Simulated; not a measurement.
# One shape, several levels: B2NH5 (SMILES BNB)

We compute a comparison of 6 runs (B3LYP/6-31G*, B2PLYP/aug-cc-pVDZ, PBE0/aug-cc-pVDZ, r2SCAN/aug-cc-pVDZ, wB97X/aug-cc-pVDZ, MP2/aug-cc-pVDZ) of B2NH5. 

Program for the calculation: unnamed code.

52 further runs of the same task are left out: 52 set aside as unsound or not needed.

### 1 The system as given

B2NH5: 8 atoms, total charge 0, spin state singlet. As SMILES, `BNB`. The B1–H5 distance was set to 1.556 Å, away from the relaxed value.

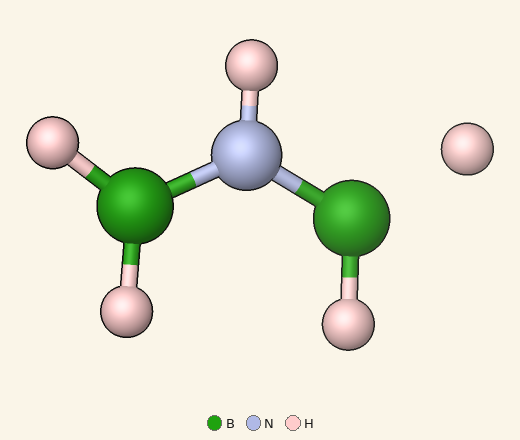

The structure, seen from a chosen angle (boron green, nitrogen light blue, hydrogen pink).

### 2 The energy at B3LYP/6-31G(d) (spherical functions) (run 1)

job.yaml

```yaml
crystal:
  periodic: [false, false, false]
  atoms:
    - symbol: B
      position_ang: [-0.747319, 0.314005, -0.615059]
    - symbol: N
      position_ang: [0.340881, 0.036805, 0.249041]
    - symbol: B
      position_ang: [0.776081, -1.251795, 0.645941]
    - symbol: H
      position_ang: [-1.368519, -0.602295, -1.061859]
    - symbol: H
      position_ang: [-1.097800, 1.791200, -0.954100]
    - symbol: H
      position_ang: [0.851881, 0.828605, 0.614741]
    - symbol: H
      position_ang: [1.712481, -1.355095, 1.383841]
    - symbol: H
      position_ang: [0.190581, -2.204995, 0.229141]
basis:
  gaussian: {orbitals: 6-31G_st_-spherical.json}
hamiltonian: {xc: {name: B3LYP}}
accuracy: high
output: {orbitals: {seedname: orbitals}}
```

The basis set 6-31G* is read from a file made from the Basis Set Exchange's data (not shown).

Started as:

```
$ dft run job.yaml --threads 1 --pin off --max-ram 3480MiB --events-out events.jsonl --progress --plain --runs-dir runs
```

Log:

```text
Warning: RAYON_NUM_THREADS=1 ignored (pool sized by the plan → 1); use --threads N
Functional definition: B3LYP
  name "B3LYP"
  parameter a0 = 0.2
  parameter ax = 0.72
  parameter ac = 0.81
  exchange = (1 - a0 - ax)*slater_x + ax*b88_x + a0*exact_x
  correlation = (1 - ac)*vwn_rpa_c + ac*lyp_c
1271 factors; integrals over basis functions are off by at most 3.3e-9 eV
mean field evaluation 1: about -2920.4562 eV, gradient 4.5e1 eV
mean field evaluation 2: about -2914.6066 eV, gradient 6.7e1 eV
mean field evaluation 4: about -2924.6428 eV, gradient 1.4e0 eV
mean field evaluation 8: about -2924.6387 eV, gradient 2.1e-2 eV
mean field evaluation 16: about -2924.6387 eV, gradient 4.3e-8 eV
mean field -2924.63870346 eV, -107.4784899608 hartree, gradient 4.3e-8 eV, S^2 0.000000; 0 other end points of the search recorded, 0 dependent functions left out
reference -2924.63873945 eV, -107.4784912836 hartree; 11, 11 occupied and 41, 41 virtual orbitals, 1271 factors
Total energy: -2924.63873945 eV, -107.4784912836 hartree
```

It took 2.7 s on 1 thread of Arm Neoverse V1, shared host; peak memory 0.14 GiB.

### 3 The energy at B2PLYP/aug-cc-pVDZ (run 2)

input.yaml

```yaml
crystal:
  periodic: [false, false, false]
  atoms:
    - symbol: B
      position_ang: [-0.747319, 0.314005, -0.615059]
    - symbol: N
      position_ang: [0.340881, 0.036805, 0.249041]
    - symbol: B
      position_ang: [0.776081, -1.251795, 0.645941]
    - symbol: H
      position_ang: [-1.368519, -0.602295, -1.061859]
    - symbol: H
      position_ang: [-1.097800, 1.791200, -0.954100]
    - symbol: H
      position_ang: [0.851881, 0.828605, 0.614741]
    - symbol: H
      position_ang: [1.712481, -1.355095, 1.383841]
    - symbol: H
      position_ang: [0.190581, -2.204995, 0.229141]
basis:
  gaussian: {orbitals: aug-cc-pVDZ}
correlation: {frozen_orbitals: {B: 1, H: 0, "N": 1}}
output: {orbitals: {seedname: orbitals}}
accuracy: high
hamiltonian: {xc: {name: B2PLYP}}
```

Started as:

```
$ dft run input.yaml --threads 1 --pin off --max-ram 3480MiB --events-out events.jsonl --progress --plain --runs-dir runs
```

Log (excerpt; [...] marks lines left out):

```text
Warning: RAYON_NUM_THREADS=1 ignored (pool sized by the plan → 1); use --threads N
Functional definition: B2PLYP
  name "B2PLYP"
[...]
2278 factors; integrals over basis functions are off by at most 2.8e-9 eV
[...]
mean field -2918.13159050 eV, -107.2393579703 hartree, gradient 1.8e-8 eV, S^2 0.000000; 0 other end points of the search recorded, 0 dependent functions left out
3 core orbitals not correlated: weight in the atoms' cores, before any rotation towards them, 1.000 or more for the frozen orbitals, at most 0.000 for the correlated occupied ones
reference -2918.13162710 eV, -107.2393593153 hartree; 8, 8 occupied and 103, 103 virtual orbitals, 2278 factors
second order -11.84820774 eV of doubles, -0.00000000 eV of singles
Total energy: -2921.33064319 eV, -107.3569209882 hartree
```

Run time: 12 s. Hardware: 1 thread of Arm Neoverse V1, shared host; peak memory 0.35 GiB.

Run 3 isn't shown in full; the table further down has it.

### 4 The energy at r2SCAN/aug-cc-pVDZ (run 4)

in.yaml

```yaml
crystal:
  periodic: [false, false, false]
  atoms:
    - {symbol: B, position_ang: [-0.747319, 0.314005, -0.615059]}
    - {symbol: "N", position_ang: [0.340881, 0.036805, 0.249041]}
    - {symbol: B, position_ang: [0.776081, -1.251795, 0.645941]}
    - {symbol: H, position_ang: [-1.368519, -0.602295, -1.061859]}
    - {symbol: H, position_ang: [-1.097800, 1.791200, -0.954100]}
    - {symbol: H, position_ang: [0.851881, 0.828605, 0.614741]}
    - {symbol: H, position_ang: [1.712481, -1.355095, 1.383841]}
    - {symbol: H, position_ang: [0.190581, -2.204995, 0.229141]}
basis:
  gaussian: {orbitals: aug-cc-pVDZ}
hamiltonian: {xc: {name: r2SCAN}}
accuracy: high
output: {orbitals: {seedname: orbitals}}
```

Started as:

```
$ dft run in.yaml --threads 1 --pin off --max-ram 3480MiB --events-out events.jsonl --progress --plain --runs-dir runs
```

Log:

```text
Warning: RAYON_NUM_THREADS=1 ignored (pool sized by the plan → 1); use --threads N
Functional definition: r2SCAN
  name "r2SCAN"
  parameter k0 = 0.174
  parameter k1 = 0.065
  parameter a1 = 4.9479
  exchange = r2scan_x(k0 = k0, k1 = k1, a1 = a1)
  correlation = r2scan_c
2278 factors; integrals over basis functions are off by at most 2.8e-9 eV
mean field evaluation 1: about -2914.5816 eV, gradient 6.0e1 eV
mean field evaluation 2: about -2898.0930 eV, gradient 9.7e1 eV
mean field evaluation 4: about -2922.5420 eV, gradient 3.9e0 eV
mean field evaluation 8: about -2922.5953 eV, gradient 6.0e-2 eV
mean field evaluation 16: about -2922.5953 eV, gradient 9.6e-7 eV
mean field -2922.59534650 eV, -107.4033979776 hartree, gradient 2.7e-8 eV, S^2 0.000000; 0 other end points of the search recorded, 0 dependent functions left out
reference -2922.59535092 eV, -107.4033981402 hartree; 11, 11 occupied and 103, 103 virtual orbitals, 2278 factors
Total energy: -2922.59535092 eV, -107.4033981402 hartree
```

Run time: 13 s. Hardware: 1 thread of Arm Neoverse V1, shared host; peak memory 0.37 GiB.

Run 5 isn't shown in full; the table further down has it.

### 5 The energy at MP2/aug-cc-pVDZ (run 6)

job.yaml

```yaml
crystal:
  periodic: [false, false, false]
  atoms:
    - {symbol: B, position_ang: [-0.747319, 0.314005, -0.615059]}
    - {symbol: N, position_ang: [0.340881, 0.036805, 0.249041]}
    - {symbol: B, position_ang: [0.776081, -1.251795, 0.645941]}
    - {symbol: H, position_ang: [-1.368519, -0.602295, -1.061859]}
    - {symbol: H, position_ang: [-1.097800, 1.791200, -0.954100]}
    - {symbol: H, position_ang: [0.851881, 0.828605, 0.614741]}
    - {symbol: H, position_ang: [1.712481, -1.355095, 1.383841]}
    - {symbol: H, position_ang: [0.190581, -2.204995, 0.229141]}
basis:
  gaussian:
    orbitals: aug-cc-pVDZ
accuracy: high
correlation:
  method: mp2
  frozen_orbitals: {B: 1, H: 0, "N": 1}
```

Started as:

```
$ dft run job.yaml --threads 1 --pin off --max-ram 3480MiB --events-out events.jsonl --progress --plain --runs-dir runs
```

Log:

```text
Warning: RAYON_NUM_THREADS=1 ignored (pool sized by the plan → 1); use --threads N
Functional definition: HF
  name "HF"
  exchange = exact_x
  correlation = 0
2278 factors; integrals over basis functions are off by at most 2.8e-9 eV
mean field evaluation 1: about -2902.0210 eV, gradient 3.5e1 eV
mean field evaluation 2: about -2902.0212 eV, gradient 3.5e1 eV
mean field evaluation 4: about -2905.0129 eV, gradient 3.2e0 eV
mean field evaluation 8: about -2905.0513 eV, gradient 2.9e-5 eV
mean field -2905.05129200 eV, -106.7586658666 hartree, gradient 1.7e-8 eV, S^2 0.000000; 0 other end points of the search recorded, 0 dependent functions left out
3 core orbitals not correlated: weight in the atoms' cores, before any rotation towards them, 1.000 or more for the frozen orbitals, at most 0.000 for the correlated occupied ones
reference -2905.05129200 eV, -106.7586658666 hartree; 8, 8 occupied and 103, 103 virtual orbitals, 2278 factors
second order -9.62468117 eV of doubles, -0.00000000 eV of singles
Total energy: -2914.67597318 eV, -107.1123663759 hartree
```

It took 4.5 s on 1 thread of Arm Neoverse V1, shared host; peak memory 0.3 GiB.

### 6 The series

```csv
run,level,frozen core orbitals,energy (Eh),HOMO energy (eV),LUMO energy (eV),HOMO–LUMO gap (eV),wall time
1,B3LYP/6-31G* (spherical functions),–,-107.478491,-8.18,-1.31,6.87,2.7 s
2,B2PLYP/aug-cc-pVDZ,3,-107.356921,-9.73,-0.17,9.55,12 s
3,PBE0/aug-cc-pVDZ,–,-107.333303,-8.54,-1.54,7.00,7.8 s
4,r2SCAN/aug-cc-pVDZ,–,-107.403398,-7.53,-2.15,5.38,13 s
5,wB97X/aug-cc-pVDZ,–,-107.448840,-11.02,0.68,11.70,26 s
6,MP2/aug-cc-pVDZ,3,-107.112366,–,–,–,4.5 s
```

### 7 What came out

| quantity | value |
| --- | --- |
| run 6: total energy | -107.11237 Eh |
| run 6: correlation energy (3 core orbitals frozen) | -353.7 mEh |

What this shows: Over runs 1, 2, 3, 4, 5 the HOMO–LUMO gap runs from 5.38 eV (r2SCAN/aug-cc-pVDZ) to 11.70 eV (wB97X/aug-cc-pVDZ). Totals of different functionals can't be ranked against each other. All runs together took 66 s, the longest 26 s.
